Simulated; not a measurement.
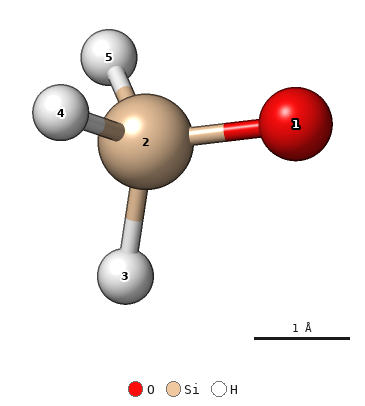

*The structure as given in the input (ball-and-stick view, seen at a tilt; atoms are numbered from 1 in the order of the input).*

Bond lengths as drawn: H–Si 1.49 Å and O–Si 1.64 Å.

Run report: SiH3O, geometry relaxation

The run: geometry relaxation of SiH3O, multiplicity 2. Method and program: wB97X-V/def2-SVP, UKS.

Figures and captions count atoms from 1; the log counts them from 0 in places.

### Input
```yaml
basis:
  gaussian: {orbitals: def2-SVP}
crystal:
  periodic: [false, false, false]
  atoms:
    - symbol: O
      position_ang: [-0.475400, -0.461700, -0.849100]
    - symbol: Si
      position_ang: [0.186800, 0.948700, -0.346200]
    - symbol: H
      position_ang: [0.075900, 1.937000, -1.452700]
    - symbol: H
      position_ang: [-0.518200, 1.488800, 0.850500]
    - symbol: H
      position_ang: [1.625500, 0.783000, 0.005100]
magnetization: {spin_polarized: true, initial_magnetization: 1}
hamiltonian: {xc: {name: wB97X-V}}
relax: {}
```

Machine: 1 thread of Arm Neoverse V2, 24 GiB of memory available, shared host.

Command:
```bash
dft run input.yaml --threads 1 --pin off --max-ram 3480MiB --events-out events.jsonl --progress --plain --runs-dir runs
```

### The program's output
```
The last accepted step is kept in runs//last_step.txt (removed where the run ends without a failure and the disk answers)
Functional definition: wB97X-V
  name "wB97X-V"
  parameter omega = 0.3/bohr
  parameter cx = 0.167
  parameter cx1 = 0.603
  parameter cx2 = 1.194
  parameter css0 = 0.556
  parameter css1 = -0.257
  parameter cos0 = 1.219
  parameter cos1 = -1.850
  parameter b = 6.0
  parameter c = 0.01
  exchange = spin_sum(e_x_unif_sr(omega)*poly(b97_u_x, 1 - cx, cx1, cx2)) + cx*exact_x_sr(omega) + exact_x_lr(omega)
  correlation = spin_sum(e_c_pw_same_spin*poly(b97_u_same, css0, css1))
      + integral(e_c_pw_opposite_spin*poly(b97_u_opposite, cos0, cos1)) + vv10(b, c)
476 factors; integrals over basis functions are off by at most 2.7e-4 eV
180 factors; integrals over basis functions are off by at most 6.1e-7 eV
mean field evaluation 1: about -9960.0748 eV, gradient 3.2e1 eV
mean field evaluation 2: about -9955.9128 eV, gradient 4.8e1 eV
mean field evaluation 4: about -9965.3630 eV, gradient 1.6e0 eV
mean field evaluation 8: about -9965.4575 eV, gradient 7.0e-2 eV
mean field evaluation 16: about -9965.4576 eV, gradient 6.0e-4 eV
mean field evaluation 32: about -9965.4576 eV, gradient 3.1e-6 eV
mean field -9965.45762836 eV, -366.2238130124 hartree, gradient 4.1e-8 eV, S^2 0.753771; 2 other end points of the search recorded, 0 dependent functions left out
the calculation of the forces begins
reference -9965.45762710 eV, -366.2238129662 hartree; 13, 12 occupied and 34, 35 virtual orbitals, 476 factors
relax step   1: F+E_penalty+E_count = -9965.45762836 eV  Δ(F+E_penalty+E_count) = +0.000e0 eV  max|allowed force component| = 1.347e0 eV/Å  Δτ_max = 0.0000 Å  (155 SCF iters, accepted)
these checks for a lower state are left out or cut short: starts, cluster_reference, orbital_swaps, neighbouring_geometries, increment
476 factors; integrals over basis functions are off by at most 2.8e-4 eV
180 factors; integrals over basis functions are off by at most 6.2e-7 eV
mean field -9965.50540892 eV, -366.2255689156 hartree, gradient 3.4e-6 eV, S^2 0.753714; 0 other end points of the search recorded, 0 dependent functions left out
the calculation of the forces begins
reference -9965.50540766 eV, -366.2255688693 hartree; 13, 12 occupied and 34, 35 virtual orbitals, 476 factors
relax step   2: F+E_penalty+E_count = -9965.50540892 eV  Δ(F+E_penalty+E_count) = -4.778e-2 eV  max|allowed force component| = 7.224e-1 eV/Å  Δτ_max = 0.0367 Å  (53 SCF iters, accepted)
these checks for a lower state are left out or cut short: starts, cluster_reference, orbital_swaps, neighbouring_geometries, increment
476 factors; integrals over basis functions are off by at most 2.9e-4 eV
180 factors; integrals over basis functions are off by at most 6.2e-7 eV
mean field evaluation 64: about -9965.5187 eV, gradient 7.5e-5 eV
mean field -9965.51871413 eV, -366.2260578731 hartree, gradient 4.2e-7 eV, S^2 0.753523; 0 other end points of the search recorded, 0 dependent functions left out
the calculation of the forces begins
reference -9965.51871287 eV, -366.2260578270 hartree; 13, 12 occupied and 34, 35 virtual orbitals, 476 factors
relax step   3: F+E_penalty+E_count = -9965.51871413 eV  Δ(F+E_penalty+E_count) = -1.331e-2 eV  max|allowed force component| = 7.573e-2 eV/Å  Δτ_max = 0.0371 Å  (94 SCF iters, accepted)
these checks for a lower state are left out or cut short: starts, cluster_reference, orbital_swaps, neighbouring_geometries, increment
476 factors; integrals over basis functions are off by at most 2.9e-4 eV
180 factors; integrals over basis functions are off by at most 6.2e-7 eV
mean field -9965.51983229 eV, -366.2260989646 hartree, gradient 3.9e-7 eV, S^2 0.753516; 0 other end points of the search recorded, 0 dependent functions left out
the calculation of the forces begins
reference -9965.51983103 eV, -366.2260989185 hartree; 13, 12 occupied and 34, 35 virtual orbitals, 476 factors
relax step   4: F+E_penalty+E_count = -9965.51983229 eV  Δ(F+E_penalty+E_count) = -1.118e-3 eV  max|allowed force component| = 4.285e-2 eV/Å  Δτ_max = 0.0132 Å  (82 SCF iters, accepted)
these checks for a lower state are left out or cut short: starts, cluster_reference, orbital_swaps, neighbouring_geometries, increment
476 factors; integrals over basis functions are off by at most 2.9e-4 eV
180 factors; integrals over basis functions are off by at most 6.2e-7 eV
mean field evaluation 96: about -9965.5199 eV, gradient 3.0e-6 eV
mean field -9965.51989340 eV, -366.2261012104 hartree, gradient 3.0e-6 eV, S^2 0.753494; 0 other end points of the search recorded, 0 dependent functions left out
the calculation of the forces begins
reference -9965.51989214 eV, -366.2261011643 hartree; 13, 12 occupied and 34, 35 virtual orbitals, 476 factors
relax step   5: F+E_penalty+E_count = -9965.51989340 eV  Δ(F+E_penalty+E_count) = -6.111e-5 eV  max|allowed force component| = 6.957e-3 eV/Å  Δτ_max = 0.0028 Å  (50 SCF iters, accepted)
476 factors; integrals over basis functions are off by at most 2.9e-4 eV
180 factors; integrals over basis functions are off by at most 6.2e-7 eV
mean field evaluation 128: about -9965.4082 eV, gradient 3.1e0 eV
```

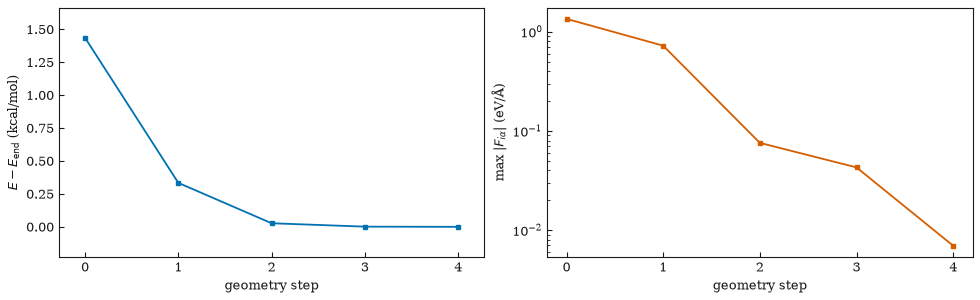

*Progress of the relaxation, step by step (the first geometry is step 0 here and step 1 in the log).*

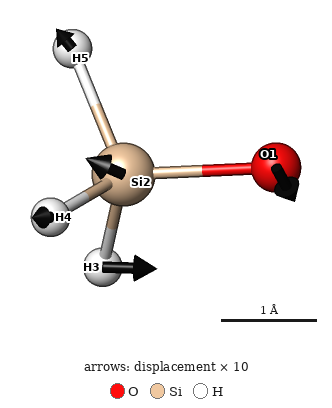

*The starting structure with the displacements as black arrows, magnified 10 times (ball-and-stick view, seen at a tilt). The two geometries are laid on each other by the best rigid fit.*

The atom that moves furthest after the best rigid fit is H3 (0.058 Å). Largest moves by element: H 0.058 Å, O 0.055 Å, Si 0.046 Å. Among the contacts that change: O1–Si2 1.637 → 1.687 Å, Si2–H3 1.488 → 1.494 Å. Among the angles that change: O1–Si2–H3 108.3° → 101.6°, H4–Si2–H5 107.9° → 109.9°. The energy falls by 1.44 kcal/mol in 4 geometry steps. Largest force component: 1.3 eV/Å at the start, 0.007 eV/Å at the end. (Atoms are counted from 1 in the order of the input.)

```
mean field -9965.51989340 eV, -366.2261012104 hartree, gradient 3.0e-6 eV, S^2 0.753494; 3 other end points of the search recorded, 0 dependent functions left out
the calculation of the forces begins
reference -9965.51989214 eV, -366.2261011643 hartree; 13, 12 occupied and 34, 35 virtual orbitals, 476 factors
Total energy: -9965.51989214 eV, -366.2261011643 hartree
Atom 0 at    -0.491615    -0.448122    -0.901154 Å, force    -0.003534    -0.006584    -0.003296 eV/Å
Atom 1 at     0.207560     0.968331    -0.310163 Å, force     0.003281     0.006957     0.002260 eV/Å
Atom 2 at     0.051474     1.890399    -1.475746 Å, force    -0.000086    -0.000841     0.000466 eV/Å
Atom 3 at    -0.521465     1.499743     0.875153 Å, force    -0.000510     0.000419     0.000548 eV/Å
Atom 4 at     1.648645     0.785448     0.019510 Å, force     0.000850     0.000049     0.000022 eV/Å
Dipole moment:     0.143406     0.283558     0.127036 e Å
```

### Trajectory as extended XYZ (Å, eV, eV/Å), 5 frames, from step=1 to step=5
```
5
Properties=species:S:1:pos:R:3:forces:R:3 step=1 energy=-9965.45763
O    -0.4754   -0.4617   -0.8491   -0.6735  -1.2272  -0.6879
Si    0.1868    0.9487   -0.3462    0.8274   1.3467   0.9823
H     0.0759    1.9370   -1.4527   -0.1305  -0.1027  -0.2456
H    -0.5182    1.4888    0.8505   -0.0803   0.0148   0.0025
H     1.6255    0.7830    0.0051    0.0569  -0.0316  -0.0514
5
Properties=species:S:1:pos:R:3:forces:R:3 step=2 energy=-9965.50541
O    -0.4820   -0.4455   -0.8798   -0.3475  -0.6465  -0.3405
Si    0.2014    0.9564   -0.3153    0.3855   0.7224   0.3720
H     0.0616    1.9045   -1.4618   -0.0478  -0.0567  -0.0731
H    -0.5358    1.5000    0.8631    0.0568  -0.0270   0.0000
H     1.6493    0.7803    0.0013   -0.0469   0.0078   0.0415
5
Properties=species:S:1:pos:R:3:forces:R:3 step=3 energy=-9965.51871
O    -0.4932   -0.4415   -0.9112   -0.0052  -0.0364   0.0184
Si    0.2076    0.9679   -0.3095    0.0153   0.0605  -0.0136
H     0.0445    1.8818   -1.4857    0.0258  -0.0135   0.0757
H    -0.5120    1.4994    0.8827   -0.0291  -0.0020  -0.0356
H     1.6476    0.7882    0.0313   -0.0068  -0.0086  -0.0449
5
Properties=species:S:1:pos:R:3:forces:R:3 step=4 energy=-9965.51983
O    -0.4921   -0.4468   -0.9036   -0.0083  -0.0244   0.0000
Si    0.2075    0.9669   -0.3090    0.0120   0.0429  -0.0065
H     0.0506    1.8883   -1.4760    0.0026  -0.0042   0.0100
H    -0.5207    1.5009    0.8759   -0.0018  -0.0076  -0.0023
H     1.6492    0.7865    0.0203   -0.0045  -0.0065  -0.0013
5
Properties=species:S:1:pos:R:3:forces:R:3 step=5 energy=-9965.51989
O    -0.4916   -0.4481   -0.9012   -0.0035  -0.0066  -0.0033
Si    0.2076    0.9683   -0.3102    0.0033   0.0070   0.0023
H     0.0515    1.8904   -1.4757   -0.0001  -0.0008   0.0005
H    -0.5215    1.4997    0.8752   -0.0005   0.0004   0.0005
H     1.6486    0.7854    0.0195    0.0008   0.0000   0.0000
```

### Results in brief

- outcome: converged
- total energy: −366.226101 hartree
- basis functions: 47
- largest force: 0.008 eV/Å
- ⟨S²⟩: 0.753
- SCF solution under orbital rotations: stable
- dipole moment: 1.64 D
- wall time: 50 s
- peak memory: 0.17 GiB
